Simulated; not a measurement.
# Band gap in an electric field: alpha-Ga₂Se₃ ferroelectric layer monolayer

Runs of an alpha-Ga₂Se₃ ferroelectric layer monolayer, by PBE; each point is a run of its own.

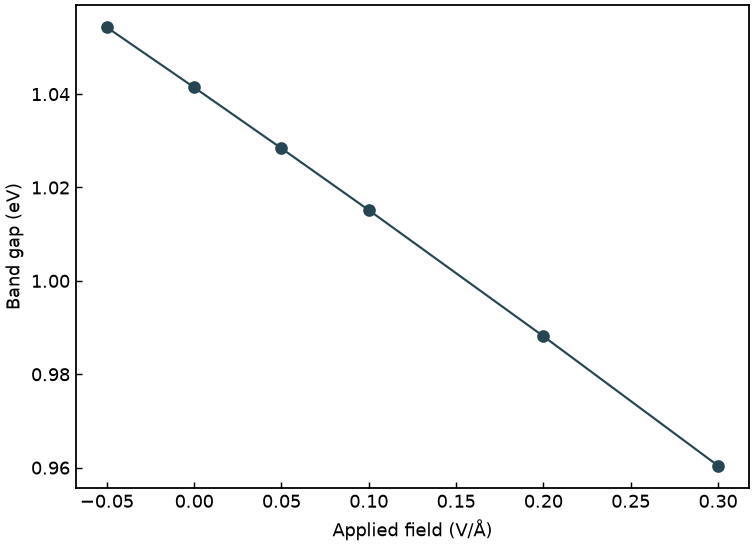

Without a field the gap is 1.04 eV; at 0.3 V/Å it is 0.96 eV.

| Applied field (V/Å) | Band gap (eV) |
| --- | --- |
| −0.05 | 1.05 |
| 0 | 1.04 |
| 0.05 | 1.03 |
| 0.1 | 1.02 |
| 0.2 | 0.988 |
| 0.3 | 0.960 |

Values given without a source come from calculations.

Measured cost of this study's runs, whether or not they are used above (PBE-D3(BJ), Ga2Se3, 5 atoms, k-mesh 12×12×1, cutoff 420 eV), all on 4 threads of Arm Neoverse N1, shared host:

| run | runs | wall time |
| --- | --- | --- |
| SCF, bands and DOS | 2 | 54 to 62 s each |
| SCF and bands | 4 | 42 to 43 s each |
